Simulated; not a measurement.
## Run report: RbLaS2, single-point calculation

The run: single-point calculation of RbLaS2 (R-3m, 4 atoms in the cell). Method and program: DFT, PBEsol, plane waves, PAW, spin-orbit coupling.

The structure was built on a prototype by a generator; it need not be a known phase.

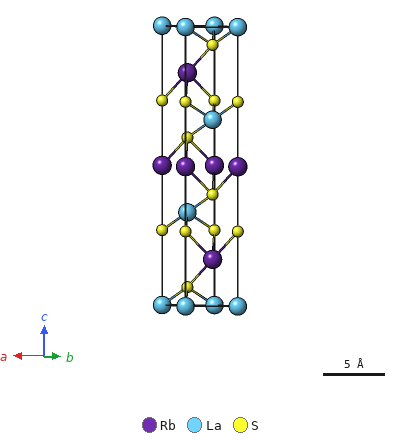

*The structure as given in the input (ball-and-stick view of the cell 3 times as large as that of the calculation, set on its symmetry axes, seen at an oblique angle).*

Near neighbours in the crystal (not all of them lie inside the picture): Rb has 6 S at 3.40 Å; La has 6 S at 2.90 Å; S has 3 La at 2.90 Å and 3 Rb at 3.40 Å.

## Input
```yaml
crystal:
  lattice:
    - [2.148831532874, 1.240628463981, 7.637416278195]
    - [-2.148831532874, 1.240628463981, 7.637416278195]
    - [0.0, -2.481256927863, 7.637416278211]
  atoms:
    - { symbol: Rb, position: [0.5, 0.5, 0.5] }
    - { symbol: La, position: [0.0, 0.0, 0.0] }
    - { symbol: S, position: [0.2679315618, 0.2679315618, 0.2679315618] }
    - { symbol: S, position: [0.7320684382, 0.7320684382, 0.7320684382] }
basis:
  ecutwfc: 420
  ecutrho_ratio: 4
kpoints:
  mp_grid: { grid: [8, 8, 8] }
hamiltonian:
  xc: pbesol
scf:
  occupations: { method: gaussian, width: 0.05 }
  initial_density: { chi_scale: 0.1 }
output:
  forces: true
  stress: true
magnetization:
  noncollinear: true
  spin_orbit: true
```

Machine: 8 threads of Arm Neoverse V1, 24 GiB of memory available, shared host.

Run as:
```bash
dft run input.yaml --threads 8 --pin off --max-ram 15360MiB --backend cpu --events-out ev --progress --plain --runs-dir out
```

## Log
```
basis.fft_grid_basis auto: the FFT boxes are laid along the combinations [[1, 0, -1], [0, 1, -1], [0, 0, 1]] of the cell's own vectors, 4.298, 4.298 and 8.030 Å long. The dense box has 30×30×54 points. Along the cell's own vectors, as sized, it would have 54×54×54, 3.24 times as many. Of the 12 symmetry operations that the crystal satisfies within crystal.symmetry.tolerance (time reversal apart; of a slab, those that keep its plane) the dense box along the cell's own vectors carries 12, and the one as laid loses 8 of those. basis.fft_grid_basis: typed keeps the cell's own vectors: state it where this run's energies or levels are differenced outside the engine with another run's, or held beside a run that keeps those vectors.
Engine: dft, aarch64-unknown-linux-gnu
Pseudopotentials: kind: paw_fr
Pseudopotential: Rb, paw_fr, valence charge 9, recommended cutoff 420 eV (normal), Rb.paw#standard-fr
Pseudopotential: La, paw_fr, valence charge 11, recommended cutoff 420 eV (normal), La.paw#standard-fr
Pseudopotential: S, paw_fr, valence charge 6, recommended cutoff 420 eV (normal), S.paw#standard-fr
Functional definition: PBEsol
  exchange = pbesol_x
  correlation = pbesol_c
non-collinear run that drives no moment, with spin-orbit: no starting moment large enough to seed its density (crystal.atoms[].spin), no starting occupations that ask for one, no magnetisation constraint and no magnetic field, so the semilocal B_xc is pinned to zero
Crystal: 4 atoms, lattice volume = 122.164 Å³
Basis set: ecut = 420 eV, 2395 PW (Γ), FFT grids on a1−a3, a2−a3, a3, exchange–correlation on 60×60×108 points (8 copies of the dense FFT grid, shifted against one another)
Bands: 40, of which v1, the nominal top of the filled ones, is band 32 counted from 1 (31 counted from 0)
Symmetry: 12 space group operations + 12 with time reversal
Magnetic group: BNS 166.98 (UNI 1328), of the structure as read, at distance tolerance 5.0e-5 Å
k-points: 65 of 512
Projection manifold: j_resolved (fully-relativistic pseudo-atomic orbitals)
Non-local potential: Rb, projectors of the file, l = 0: 3, l = 1: 4, l = 2: 4
Non-local potential: La, projectors of the file, l = 0: 3, l = 1: 4, l = 2: 4, l = 3: 6
Non-local potential: S, projectors of the file, l = 0: 2, l = 1: 4, l = 2: 4
PAW form: soft (Blöchl's): semilocal exchange-correlation on the pseudo side does not see the compensation charge
PAW frozen core: Rb, regenerated for the run's functional, and the local potential with it (the file was generated under x = pbe(κ = 0.804, μ = 0.2195149727645171), c = pbe(β = 0.06672455060314922))
PAW frozen core: La, regenerated for the run's functional, and the local potential with it (the file was generated under x = pbe(κ = 0.804, μ = 0.2195149727645171), c = pbe(β = 0.06672455060314922))
PAW frozen core: S, regenerated for the run's functional, and the local potential with it (the file was generated under x = pbe(κ = 0.804, μ = 0.2195149727645171), c = pbe(β = 0.06672455060314922))
PAW one-centre angular grid: Rb, 110 points (default); XC on 64 Gauss nodes
PAW one-centre angular grid: La, 590 points (default); XC on 64 Gauss nodes
PAW one-centre angular grid: S, 110 points (default); XC on 64 Gauss nodes
Initial density: superposition of atomic densities (chi_scale 0.1, normalization cell, long waves kept (reshape's long-wave potential 0.09 eV rms))
Initial wavefunctions: pseudopotential atomic-orbital guess
Functional: x = pbesol(κ = 0.804, μ = 0.12345679012345678), c = pbesol(β = 0.046)
SCF iter   1: F=—  HF=-11161.608982 eV  |F-HF|=—  |Δ(HF+E_count)|=         —  Δρ=2.29e-2  dr2=1.03e0  dr2_m=0.00e0 (ungated)  ethr=3.10e-3  |M|=0.00e0 ∫|m|=0.00e0 μB  |m|>n=0.0e0 m-floor=0.0e0 τ_xc=0.0e0  β_m=0.30  ⟨swp⟩=5.6  Hψ=6458  notcnv=0
preconditioner: auto → Resta (q_TF=auto, 2.182 Å⁻¹)  ε∞=4.0  [insulator: Δε(μ)=2.377 eV  Ē_g=10.314 eV  σ=0.050 eV  W_gap=1.00  n_scr=28 (ndim 8)  ℏωp=17.8 eV  f_vac=0.000  D(μ)=0.00/eV (n_scr^D=0)  ε∞_Penn≈4.0]
spin=Noncollinear: Resta preconditioning applied to the charge; magnetization (m_x, m_y, m_z) channels mix plain (no charge-response kernel on spin).
SCF iter   2: F=—  HF=-11161.447742 eV  |F-HF|=—  |Δ(HF+E_count)|=   1.61e-1  Δρ=1.51e-2  dr2=3.90e-1  dr2_m=0.00e0 (ungated)  ethr=3.10e-3  |M|=0.00e0 ∫|m|=0.00e0 μB  |m|>n=0.0e0 m-floor=0.0e0 τ_xc=0.0e0  β_m=0.52  ⟨swp⟩=3.4  Hψ=1980  notcnv=0  defer=128
SCF iter   3: F=—  HF=-11161.377367 eV  |F-HF|=—  |Δ(HF+E_count)|=   7.04e-2  Δρ=5.41e-3  dr2=4.84e-2  dr2_m=0.00e0 (ungated)  ethr=1.22e-3  |M|=0.00e0 ∫|m|=0.00e0 μB  |m|>n=0.0e0 m-floor=0.0e0 τ_xc=0.0e0  β_m=0.64  ⟨swp⟩=3.7  Hψ=2332  notcnv=0  defer=134
SCF iter   4: F=—  HF=-11161.386691 eV  |F-HF|=—  |Δ(HF+E_count)|=   9.32e-3  Δρ=1.61e-3  dr2=3.94e-3  dr2_m=0.00e0 (ungated)  ethr=1.51e-4  |M|=0.00e0 ∫|m|=0.00e0 μB  |m|>n=0.0e0 m-floor=0.0e0 τ_xc=0.0e0  β_m=0.82  ⟨swp⟩=3.8  Hψ=2348  notcnv=0  defer=148
SCF iter   5: F=—  HF=-11161.390038 eV  |F-HF|=—  |Δ(HF+E_count)|=   3.35e-3  Δρ=3.01e-4  dr2=1.26e-4  dr2_m=0.00e0 (ungated)  ethr=1.23e-5  |M|=0.00e0 ∫|m|=0.00e0 μB  |m|>n=0.0e0 m-floor=0.0e0 τ_xc=0.0e0  β_m=0.89  ⟨swp⟩=2.2  Hψ=2291  notcnv=0  defer=146
SCF iter   6: F=—  HF=-11161.390288 eV  |F-HF|=—  |Δ(HF+E_count)|=   2.50e-4  Δρ=9.39e-5  dr2=2.57e-5  dr2_m=0.00e0 (ungated)  ethr=3.95e-7  |M|=0.00e0 ∫|m|=0.00e0 μB  |m|>n=0.0e0 m-floor=0.0e0 τ_xc=0.0e0  β_m=0.94  ⟨swp⟩=2.1  Hψ=2139  notcnv=0  defer=144
SCF iter   7: F=—  HF=-11161.390224 eV  |F-HF|=—  |Δ(HF+E_count)|=   6.47e-5  Δρ=2.25e-5  dr2=1.57e-6  dr2_m=0.00e0 (ungated)  ethr=8.02e-8  |M|=0.00e0 ∫|m|=0.00e0 μB  |m|>n=0.0e0 m-floor=0.0e0 τ_xc=0.0e0  β_m=0.97  ⟨swp⟩=2.0  Hψ=2042  notcnv=0  defer=142
SCF iter   8: F=-11161.390225 eV  HF=-11161.390225 eV  |F-HF|=1.86e-8  |Δ(HF+E_count)|=   1.22e-6  Δρ=5.71e-6  dr2=5.45e-8  dr2_m=0.00e0 (ungated)  ethr=3.13e-10  |M|=0.00e0 ∫|m|=0.00e0 μB  |m|>n=0.0e0 m-floor=0.0e0 τ_xc=0.0e0  ⟨swp⟩=3.7  Hψ=6025  notcnv=0
SCF 1 converged in 8 iterations: F = -11161.390225 eV  dr2 = 5.45e-8
  greatest PAW one-centre occupation: 0.973 electrons in one spin orbital (limit 2), on the Rb atom at site 0 (counted from 0), in its partial waves of l = 0
SCF converged after 8 iterations
Magnetization: |M| = 0.0000 μB,  M = (+0.0000, +0.0000, +0.0000) μB
Absolute magnetization: 0.0000 μB (∫|m|)
  site 0: m = (+0.0000, +0.0000, +0.0000) μB, |m| = 0.0000 μB  (R = 1.40 Å)
  site 1: m = (+0.0000, +0.0000, +0.0000) μB, |m| = 0.0000 μB  (R = 1.20 Å)
  site 2: m = (+0.0000, +0.0000, +0.0000) μB, |m| = 0.0000 μB  (R = 1.20 Å)
  site 3: m = (+0.0000, +0.0000, +0.0000) μB, |m| = 0.0000 μB  (R = 1.20 Å)
Free energy (F): -11161.390225 eV
Harris-Foulkes:  -11161.390225 eV  (|F-HF|=1.86e-8)
Internal energy: -11161.390225 eV  (E = F + TS)
E sigma→0 (E₀):  -11161.390225 eV
Fermi energy:    6.473264 eV
--- Per-component energies (eV) ---
  E_band       = -144.999100
  E_kinetic    = 598.200449
  E_local      = -1231.908257  (includes V_loc(G=0)·N_el)
  E_nonlocal   = 329.812459
  E_hartree    = 366.410981
  E_xc         = -460.631200
  E_vxc        = -459.227491  (∫ρ·V_xc dr)
  E_paw        = -9072.777131  (= ΣΔE_a)
  E_vpaw       = -114.701607  (= ΣTr[D̂ρ^β])
  E_aug_tail   = 0.000002  (compensation charges beyond the density's cutoff)
  E_ewald      = -1690.916101
  E_core_change = 0.418574  (= ΣΔE_core)
  E_smearing   = -0.000000  (= −TS)
  E_closure    = -0.000000  (closes the sum)
  Σ components = -11161.390225   (vs F -11161.390225, Δ=0.00e0)
--- Forces (eV/Å), atoms counted from 1 ---
  atom   1  Rb     0.00000000     0.00000000     0.00000000
  atom   2  La     0.00000000     0.00000000     0.00000000
  atom   3  S      0.00000000    -0.00000000    -0.01687503
  atom   4  S      0.00000000     0.00000000     0.01687503
  max |Σ_I F_I| component: 3.47e-18 eV/Å
--- Stress (GPa, compression-positive) ---
       -0.956493       0.000000       0.000000
        0.000000      -0.956493      -0.000000
        0.000000      -0.000000      -1.007776
  P = ⅓ Tr σ = -0.9736 GPa (-9.736 kbar)
```

## Summary

```json
{"quantity": "outcome", "value": "converged"}
{"quantity": "space group (tolerance 0.01 Å)", "value": "R-3m (166)"}
{"quantity": "electrons treated", "value": "32"}
{"quantity": "free energy", "value": "−11161.3902 eV"}
{"quantity": "Fermi energy", "value": "6.473 eV"}
{"quantity": "net moment of the cell", "value": "0.00 μB"}
{"quantity": "integrated absolute moment", "value": "0.00 μB"}
{"quantity": "pressure", "value": "−0.97 GPa"}
{"quantity": "largest force (length of the vector)", "value": "0.017 eV/Å"}
{"quantity": "wall time", "value": "8.6 s (CPU time 60 s)"}
{"quantity": "peak memory", "value": "1.3 GiB"}
```

Settings chosen away from the usual ones: scf.initial_density.chi_scale = 0.1.
